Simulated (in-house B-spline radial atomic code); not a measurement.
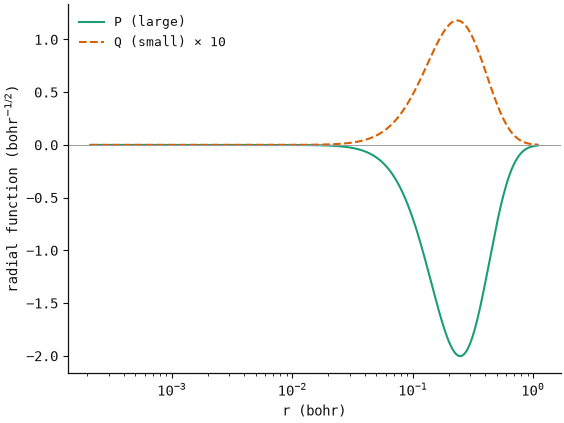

The americium ion Am⁴⁶⁺ in the configuration [Kr] 4d10 4f3 (open shells shared over both j by 2j + 1). The calculation used an in-house B-spline radial code at this level: Dirac-Hartree-Fock, average of configuration, Fermi nucleus, basis-set limit.

```
Z = 95
electrons = 49.0
configuration = [Kr] 4d10 4f3
hamiltonian = dirac
method = hf
spin_polarised = False
nucleus = fermi
rms_radius = 5.9048
mass_number = 243
atomic_mass = 243.061379889
speed_of_light = 137.035999084
```

The plot shows the large and small radial components of one occupied spinor.

Which spinor (n, l, j) is it?

Answer. It is 4f7/2. The spinor has κ = −4: the large component has l = 3 and 0 radial nodes, the small one has l = 4. The small component carries 0.34 % of the norm; ⟨r⟩ = 0.289 bohr and the eigenvalue is −2316 eV. The nodes of P give n − l − 1 and its extent picks the shell; Q has as many nodes as P for κ < 0 and one more for κ > 0.

Timing: a run of the calculation behind this needed 0.72 s on one thread (processor not recorded).
